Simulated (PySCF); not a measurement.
**C₄H₁₀F₂Si₂: density, localisation and related maps**

The calculation's input:

```
{"job": {"kind": "nmr", "xc": "PBE0", "basis": "pcSseg-1"}, "charge": 0, "multiplicity": 1}
C      1.941792     0.985050    -0.645393
Si     0.881236     0.276839     0.750231
C      0.712676    -1.642101     0.746654
Si    -1.159368    -1.583802     0.351295
C     -1.033823     0.337155     0.454220
C     -1.496613     1.069392    -0.764182
F     -1.129091     2.386457    -0.741130
F     -0.936049     0.569991    -1.902029
H      1.783484     2.054500    -0.744474
H      1.695448     0.526600    -1.598390
H      2.997600     0.818891    -0.454708
H      1.231427     0.859416     2.053187
H      1.316898    -2.151709     0.001120
H      0.946809    -2.107475     1.699891
H     -2.053400    -2.133417     1.372828
H     -1.540979    -2.072053    -0.971599
H     -1.577901     0.761721     1.296918
H     -2.588906     1.050861    -0.916096
```

Command:

```sh
OMP_NUM_THREADS=1 python probes_run.py task.json out
```

Geometry: GFN2-xTB.

These are results of PBE0/pcSseg-1, SCF density, gas phase, non-relativistic in PySCF 2.14.0, not measurements.

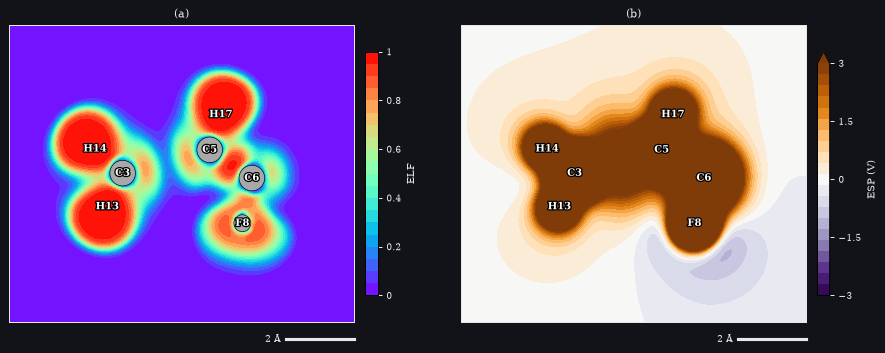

Figure 1. (a) electron localisation function; (b) electrostatic potential on the plane of atoms C6, C5 and H17. Grey discs cover the atomic cores in the ELF map.

### What do the fields say about this system?

The plane passes through C, F and H nuclei. C–F (1.36 Å): the ELF peaks at about 0.85 between the atoms (a shared but strongly polarised pair). C–C (1.49 Å): the ELF peaks at about 0.95 between the atoms; localised, covalent bonding. C–H (1.09 Å): the ELF climbs to about 1 towards the hydrogen, as it does in any bond to H: an ordinary covalent bond to hydrogen. The ELF also peaks beside F8, away from the bonds: lone-pair regions. In this plane, outside the dense part of the molecule, the potential is most negative (−1.0 V) near F8.

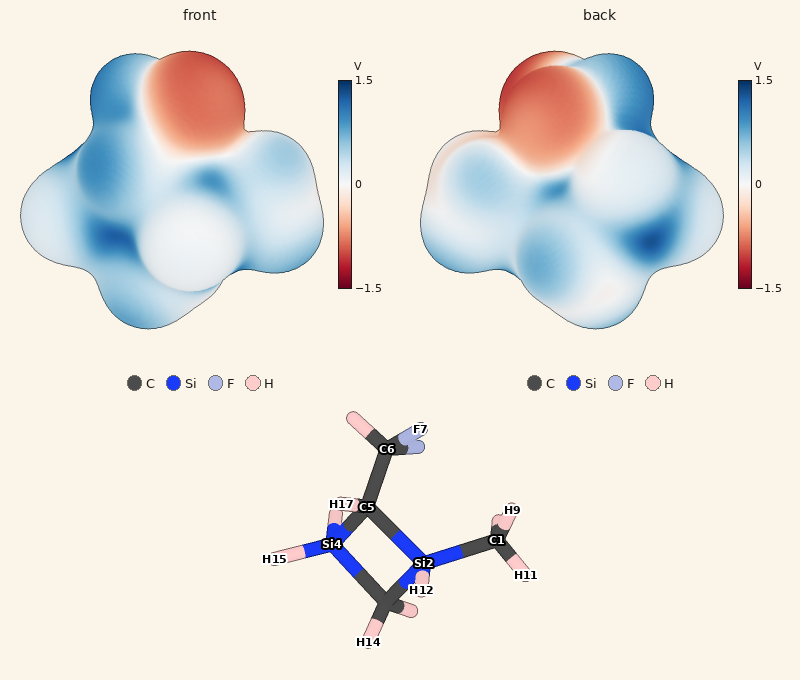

Figure 2. The molecular electrostatic potential painted on the density surface at 0.002 e/bohr³, seen from the front and from behind; red is negative and blue positive. The bare structure is drawn below in the same view.

### Where is the surface potential most negative and most positive?

The most negative region (about −1.0 V, or −23 kcal/mol for a unit charge) lies over F7 and F8, the most positive (about +1.2 V, or +28 kcal/mol for a unit charge) over Si2 and Si4.

Timing: the PBE0/pcSseg-1 NMR shielding run behind this (18 atoms in its input) took 58 s of wall time on one thread of Arm Neoverse V1, with a peak memory of 0.9 GiB. The host was shared with other jobs.
